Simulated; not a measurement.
```xyz
10

B    -1.3045    0.3339   -0.0120
H    -2.1359    0.1236    0.8207
Cl   -1.5353   -0.6919   -1.5142
Cl   -0.9889    2.0857   -0.3402
H    -0.1426   -1.1434    0.9295
O     0.0419   -0.2257    0.6897
C     1.2994   -0.1461   -0.0240
H     2.0724   -0.5545    0.6236
H     1.2244   -0.6916   -0.9636
H     1.4693    0.9098   -0.2095
```

The reactant side of a reaction path; geometry: PBE0-D4/def2-TZVP.

Level of theory: RKS PBE0-D4/def2-TZVPP.

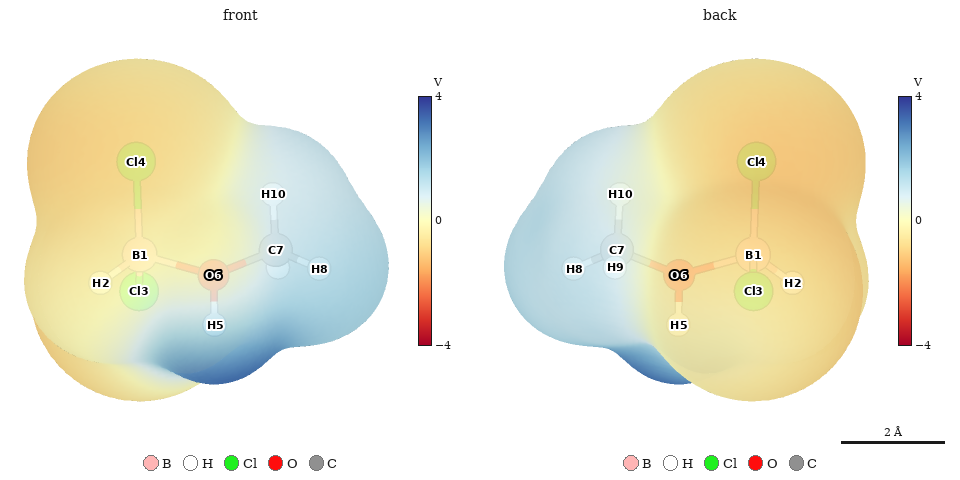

CH$_{5}$BCl$_{2}$O. The molecular electrostatic potential painted on the density surface at 0.001 e/bohr³, seen from the front and from behind; red is negative and blue positive.

### Describe the electrostatic potential map.

The most negative region (about −1.1 V, or −25 kcal/mol for a unit charge) lies over Cl3 and Cl4, the most positive (about +3.2 V, or +74 kcal/mol for a unit charge) over H5.

Run time: a run of the PBE0-D4/def2-TZVPP calculation behind this (10 atoms in its input) took 3.4 s of wall time on 4 threads of Arm Neoverse V1. The host was shared with other jobs. The program was a development build.
